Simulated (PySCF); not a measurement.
# NMR shielding calculation of C₄H₇FO

The run: NMR shielding calculation of C₄H₇FO. Method and program: GIAO BP86/ANO-RCC-VDZP NMR shielding, non-relativistic, IEF-PCM dimethylsulfoxide (PySCF 2.14.0).

The geometry comes from this level: GFN2-xTB. It belongs to a series of runs on one base structure; here: solvent dimethylsulfoxide; BP86/ANO-RCC-VDZP; level_shift 0.1. Figures and captions count atoms from 1; the log counts them from 0 in places.

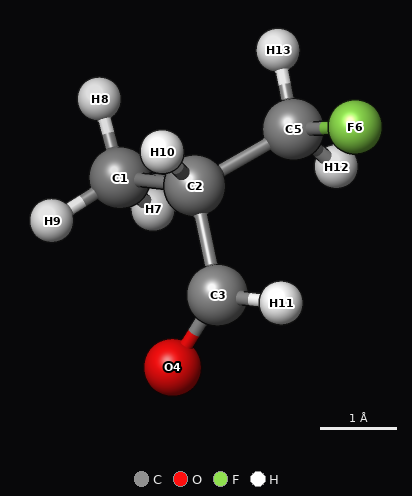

Figure 1. The input geometry (ball-and-stick view, seen at a tilt; atoms are numbered from 1 in the order of the input).

**Results in brief**

| quantity | value |
| --- | --- |
| outcome | converged |
| total energy | −331.799292 hartree |
| HOMO | −5.93 eV |
| LUMO | −1.97 eV |
| dipole moment | 3.02 D |
| isotropic shielding, C | −21.8 to 179.4 ppm |
| isotropic shielding, O | −260.9 ppm |
| isotropic shielding, F | 425.5 ppm |
| isotropic shielding, H | 20.6 to 31.3 ppm |
| hardware | 1 CPU thread, shared host |
| wall time | 33 s |
| peak memory | 0.7 GiB |

**Remarks**

Settings chosen away from the usual ones: solvent dimethylsulfoxide; BP86/ANO-RCC-VDZP; level_shift 0.1.

**Input file**
```
{"job": {"kind": "nmr", "xc": "BP86", "basis": "ANO-RCC-VDZP", "solvent": "dimethylsulfoxide", "pop": false, "scf": {"level_shift": 0.1}}, "charge": 0, "multiplicity": 1}
C      1.349503    -0.485663     0.117391
C      0.012930     0.039852    -0.393286
C     -1.036477    -1.049133    -0.454407
O     -0.826848    -2.219477    -0.318867
C     -0.489517     1.202521     0.466021
F     -1.607993     1.767738    -0.092626
H      1.250765    -0.824681     1.145719
H      2.112581     0.286957     0.073236
H      1.665336    -1.330564    -0.487938
H      0.120067     0.410950    -1.421113
H     -2.052820    -0.660161    -0.654103
H     -0.767172     0.869268     1.471394
H      0.265257     1.992879     0.530851
```

The first line tells a small driver script what to run in PySCF; the rest is the geometry in Å.

Launched with:
```bash
OMP_NUM_THREADS=1 python <driver script> task.json out
```

**What the program printed**
```
final grid: 105248 points
cycle   1  E = -331.6391920130  dE =  6.103e-01  |g| = 8.822e-01  |ddm| = 4.856e+00
cycle   2  E = -331.1753061131  dE =  4.639e-01  |g| = 1.794e+00  |ddm| = 2.036e+00
cycle   3  E = -331.7824068413  dE = -6.071e-01  |g| = 2.686e-01  |ddm| = 1.140e+00
cycle   4  E = -331.7986052636  dE = -1.620e-02  |g| = 5.404e-02  |ddm| = 2.565e-01
cycle   5  E = -331.7992489470  dE = -6.437e-04  |g| = 1.466e-02  |ddm| = 6.077e-02
cycle   6  E = -331.7992770974  dE = -2.815e-05  |g| = 8.806e-03  |ddm| = 1.439e-02
cycle   7  E = -331.7992907953  dE = -1.370e-05  |g| = 2.567e-03  |ddm| = 6.324e-03
cycle   8  E = -331.7992922048  dE = -1.410e-06  |g| = 6.532e-04  |ddm| = 2.079e-03
cycle   9  E = -331.7992922381  dE = -3.333e-08  |g| = 7.742e-05  |ddm| = 5.842e-04
cycle  10  E = -331.7992922749  dE = -3.676e-08  |g| = 3.521e-05  |ddm| = 1.162e-04
cycle  11  E = -331.7992922752  dE = -2.794e-10  |g| = 9.833e-06  |ddm| = 3.321e-05
level shift removed, Fock matrix diagonalised once more
converged SCF energy = -331.7992922752

GIAO shielding tensors (ppm)
atom      isotropic    diamagn.    paramagn.     s11        s22        s33       span
  0 C      179.413     241.245     -61.832    175.016    176.614    186.609     11.593
  1 C      131.670     247.437    -115.766    110.621    131.983    152.407     41.786
  2 C      -21.804     246.850    -268.654   -110.409    -55.750    100.746    211.155
  3 O     -260.924     400.401    -661.325   -851.900   -340.396    409.524   1261.424
  4 C       97.084     238.980    -141.896     51.634     76.775    162.842    111.208
  5 F      425.538     469.424     -43.886    381.241    417.042    478.330     97.088
  6 H       31.301      31.250       0.051     27.901     29.018     36.983      9.082
  7 H       31.138      30.117       1.021     26.878     29.460     37.076     10.198
  8 H       30.271      30.033       0.238     26.291     28.313     36.210      9.920
  9 H       28.580      31.243      -2.662     25.135     28.767     31.839      6.705
 10 H       20.641      29.327      -8.686     17.766     19.121     25.034      7.267
 11 H       26.830      30.461      -3.631     22.806     27.905     29.780      6.975
 12 H       26.481      29.818      -3.337     21.926     27.613     29.903      7.977
```

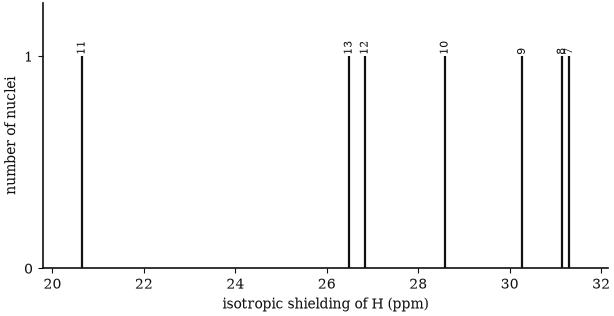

Figure 2. Isotropic shieldings of the hydrogen nuclei in this fixed geometry, labelled by atom number; shielding grows to the right, so chemical shift grows to the left. The least shielded is H11 (20.6 ppm), the most shielded H7 (31.3 ppm).

Hardware: one thread of Arm Neoverse N1. The machine was shared with other jobs.
